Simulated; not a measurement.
# SiB5P5C (zincblende [110] superlattice): band gap by G0W0 on PBEsol, part 2 of 3

Aim: the quasiparticle gap of SiB5P5C (zincblende [110] superlattice), starting from PBEsol.

PBEsol, then G0W0 on it, plane waves, PAW. Known limits of the many-body steps: finite bands, screening cutoff and k mesh; no spin-orbit coupling in G0W0.

So far: Set-up; Relaxing the structure.

**3. The PBEsol band structure**

Level of this step: DFT, PBEsol, plane waves, PAW; PAW set soft_1.

Levels along a band path and on the mesh show where this functional puts the band edges.

input.yaml

```yaml
crystal:
  lattice:
    - [3.1829956734, 0.0, 0.0]
    - [0.0, 4.5217385186, -1.02242e-05]
    - [0.0, -2.22828e-05, 9.5621316192]
  atoms:
    - { symbol: B, position: [0.0, -0.0155789712, 0.0676778026] }
    - { symbol: P, position: [0.5, 0.2368995253, 0.0886098141] }
    - { symbol: B, position: [0.5, 0.4890321854, 0.2521280509] }
    - { symbol: P, position: [0.0, 0.7405999875, 0.2459389857] }
    - { symbol: B, position: [0.0, -0.0092436591, 0.4166663968] }
    - { symbol: P, position: [0.5, 0.2410956395, 0.4166664879] }
    - { symbol: B, position: [0.5, 0.4890334896, 0.5812052292] }
    - { symbol: P, position: [0.0, 0.7406020135, 0.5873934486] }
    - { symbol: B, position: [0.0, -0.0155776985, 0.7656556285] }
    - { symbol: P, position: [0.5, 0.2369020601, 0.7447235272] }
    - { symbol: Si, position: [0.5, 0.5693225842, 0.9166674528] }
    - { symbol: C, position: [0.0, 0.7969128437, 0.9166671756] }
kpoints:
  mp_grid: { grid: [8, 6, 4] }
  band_path:
    path:
      - [0.0, 0.0, 0.0]
      - [-0.5, 0.0, 0.0]
      - [-0.5, 0.0, 0.5]
      - [0.0, 0.0, 0.5]
      - [0.0, 0.0, 0.0]
      - [0.0, -0.5, 0.5]
      - [-0.5, -0.5, 0.5]
      - [-0.5, 0.0, 0.0]
      - [-0.5, -0.5, 0.0]
      - [0.0, -0.5, 0.0]
      - [0.0, 0.0, 0.0]
    npoints: 10
hamiltonian:
  xc: pbesol
  pseudopotentials: { kind: paw, paw: { folder: soft_1 }, xc_functional: pbe }
scf:
  occupations: { method: fermi_dirac, width: 0.02 }
  n_extra_bands: 8
output:
  eigenvalues: true
  forces: true
  stress: true
  write_density: true
  write_potential: true
  elf: true
  volumetric_format: npy
```

Run with:

```bash
$ dft run input.yaml --threads 4 --pin off --max-ram 17510MiB --backend cpu --events-out ev --progress --plain --runs-dir out
```

Numbers of over 12 decimals in the logs are rounded to 6 here.

The log of the run:

```text
Warning: the atoms were moved onto the symmetric positions of the space group found under crystal.symmetry.tolerance 1.0e-5 (fractional; no operation is sought that the atoms, as they stand in a round, miss by more than twice it, and no atom is moved by as much as it), and the run uses the moved positions. Before a round's move an operation carried an atom to 1.50e-5 Å from where it should land, the largest such dist [...]
[...]
Crystal: 12 atoms, lattice volume = 137.625 Å³
Basis set: ecut = 420 eV, 2711 PW (Γ), exchange–correlation on 48×64×128 points (8 copies of the dense FFT grid, shifted against one another)
Bands: 32, of which v1, the nominal top of the filled ones, is band 24 counted from 1 (23 counted from 0)
Symmetry: 4 space group operations
[...]
k-points: 60 of 192 (time reversal used)
[...]
SCF iter   1: F=—  HF=-5340.044629 eV  |F-HF|=—  |Δ(HF+E_count)|=         —  Δρ=9.04e-2  dr2=1.33e1  ethr=3.10e-3  ⟨swp⟩=9.1  Hψ=11377  notcnv=0
[...]
SCF iter   8: F=-5335.672966 eV  HF=-5335.672966 eV  |F-HF|=3.39e-9  |Δ(HF+E_count)|=   1.51e-7  Δρ=4.67e-6  dr2=4.17e-8  ethr=2.08e-10  ⟨swp⟩=20.2  Hψ=17947  notcnv=0
SCF 1 converged in 8 iterations: F = -5335.672966 eV  dr2 = 4.17e-8
[...]
NSCF: frozen V_eff on 101 k-points
SCF converged after 8 iterations
Free energy (F): -5335.672966 eV
[...]
Internal energy: -5335.672966 eV  (E = F + TS)
E sigma→0 (E₀):  -5335.672966 eV
Fermi energy:    9.969648 eV
[...]
--- Forces (eV/Å), atoms counted from 1 ---
  atom   1  B     -0.00000000    -0.00196560    -0.00339817
  atom   2  P      0.00000000    -0.00082717     0.00181067
  atom   3  B     -0.00000000     0.00511518    -0.00460702
  atom   4  P      0.00000000     0.00520198     0.00102237
  atom   5  B     -0.00000000    -0.00426074    -0.00000000
  atom   6  P      0.00000000    -0.00825032    -0.00000000
  atom   7  B     -0.00000000     0.00511518     0.00460702
  atom   8  P      0.00000000     0.00520198    -0.00102237
  atom   9  B     -0.00000000    -0.00196560     0.00339817
  atom  10  P      0.00000000    -0.00082717    -0.00181067
  atom  11  Si    -0.00000000     0.00354777     0.00000000
  atom  12  C      0.00000000    -0.00609501    -0.00000000
  max |Σ_I F_I| component: 9.54e-6 eV/Å
--- Stress (GPa, compression-positive) ---
       -0.089835      -0.000000       0.000000
       -0.000000       0.179310       0.000000
        0.000000       0.000000      -0.182886
  P = ⅓ Tr σ = -0.0311 GPa (-0.311 kbar)
--- Band table (eV; the first three rows and the last of 60) ---
  k-point 0: bands = [... 20 lower, 8.6692, 9.3280, 9.4735, 9.4936, 10.6169, 10.8209, 11.9094, 12.0694, ... 4 higher]
  k-point 1: bands = [... 20 lower, 8.7979, 9.0022, 9.1277, 9.4441, 10.8147, 11.2656, 11.6258, 12.6219, ... 4 higher]
  k-point 2: bands = [... 20 lower, 8.2954, 8.4415, 9.2691, 9.3016, 10.9910, 11.1310, 12.8360, 12.8701, ... 4 higher]
  k-point 59: bands = [... 20 lower, 6.9236, 6.9529, 7.1693, 7.3232, 12.8411, 13.2481, 13.4327, 13.6392, ... 4 higher]
```

It took 17 s on 4 threads of Arm Neoverse V1, shared host; peak memory 0.62 GiB.

Reading the cycles: dr2 is the Hartree energy of the density residual (eV), the measure of convergence; HF is the Harris–Foulkes estimate of the energy, which meets the free energy F at convergence.

Numbers from this step:

```yaml
pressure: -0.03114 GPa
filled_bands: 24
gap: 0.9444 eV
valence_top_at: Γ
conduction_bottom_at: D
least_direct_gap: 1.123 eV
```

Over mesh and path the gap is 0.944 eV, from k = Γ to k = (-0.500, 0.000, 0.500). The least direct gap found is 1.123 eV, at k = Γ. The program's warnings for this run: structure snapped to symmetry.

Electronic bands along the path, in eV, zero at the top of the highest nominally filled band:

| point | band 21 | band 22 | band 23 | band 24 | band 25 | band 26 | band 27 | band 28 |
| --- | --- | --- | --- | --- | --- | --- | --- | --- |
| Γ | -0.82 | -0.17 | -0.02 | 0.00 | 1.12 | 1.33 | 2.42 | 2.58 |
| Z | -4.11 | -3.99 | -2.34 | -1.63 | 1.36 | 1.58 | 2.06 | 2.15 |
| D | -3.51 | -3.30 | -3.16 | -3.03 | 0.94 | 1.05 | 1.20 | 1.32 |
| B | -1.20 | -1.05 | -0.22 | -0.19 | 1.50 | 1.64 | 3.34 | 3.38 |
| Γ | -0.82 | -0.17 | -0.02 | 0.00 | 1.12 | 1.33 | 2.42 | 2.58 |
| A | -1.87 | -1.71 | -1.70 | -1.55 | 2.38 | 2.66 | 3.04 | 3.27 |
| E | -2.57 | -2.54 | -2.32 | -2.17 | 3.35 | 3.75 | 3.94 | 4.15 |
| Z | -4.11 | -3.99 | -2.34 | -1.63 | 1.36 | 1.58 | 2.06 | 2.15 |
| C2 | -2.24 | -1.91 | -1.60 | -1.44 | 2.97 | 3.82 | 3.95 | 4.24 |
| Y2 | -1.99 | -1.96 | -1.76 | -1.54 | 1.54 | 1.97 | 3.23 | 3.79 |
| Γ | -0.82 | -0.17 | -0.02 | 0.00 | 1.12 | 1.33 | 2.42 | 2.58 |

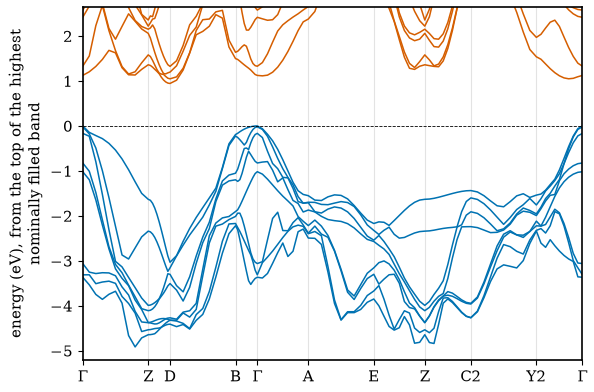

Electronic bands along the path; lines of filled and empty bands in two colours.

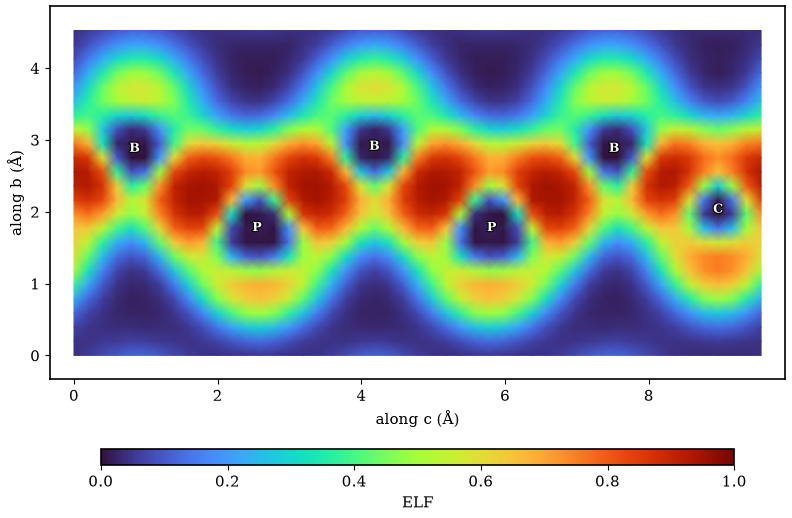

ELF in the cb plane at fractional x = 0.000, with atoms of B and P and C within 0.2 Å of it. It is the smooth field of the valence electrons, not physical close to the nuclei. The map starts off the cell's origin, so that atoms lie inside it.

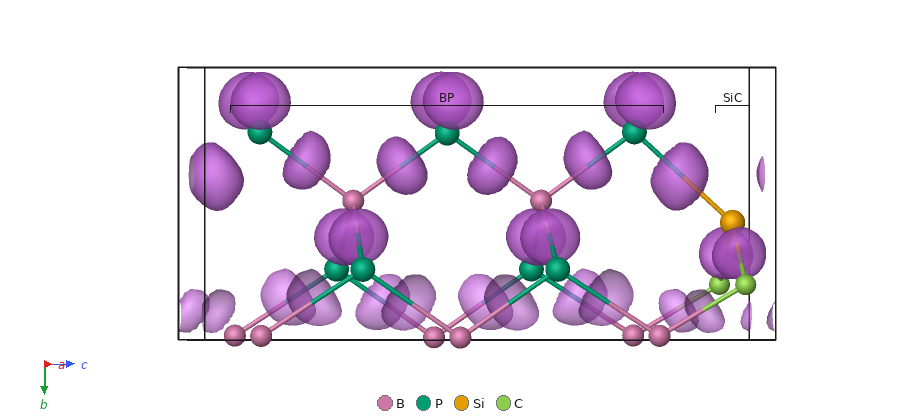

Surface of ELF = 0.85.

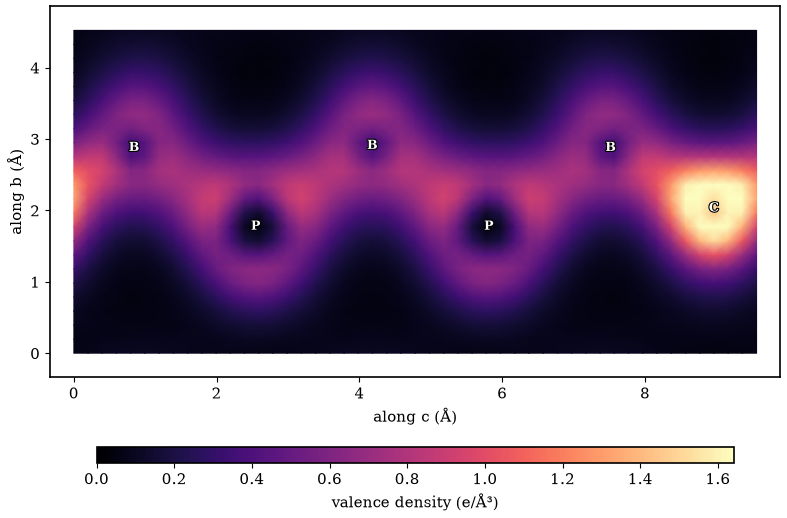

Valence density in the cb plane at fractional x = 0.000, with atoms of B and P and C within 0.2 Å of it. It is the smooth field of the valence electrons, not physical close to the nuclei. The map starts off the cell's origin, so that atoms lie inside it.

[end of part 2 of 3]

[Paths, hosts, dates, memory and timing lines, banners, echoed tables and standing remarks are left out of the program output.]

[Logs are printed without paths, hosts, clocks, repeated set-up lines and the standing remarks that a program may print on its own settings, such as how far it seeks lower states.]

[Runs of the session that timed out or met a known fault of the program may be left out.]

[Cells called generated may have been cut or substituted from an entry of the Crystallography Open Database or the Materials Project.]

[Hosts, paths, dates, database ids (printed as entryN), source tags and the programs' standing remarks are cut or masked in the printed files.]

[Where an RPA ε∞ is given, it is that of the G0W0 mesh and is not shown converged in it. Names of k-points follow the symmetry that the program found, which can be lower than the space group named. Band edges on a path are those of the sampled points; other points can move an edge, and change direct to indirect where valleys lie close.]

[Hybrid gaps are those of their k-mesh and are not shown converged in it.]
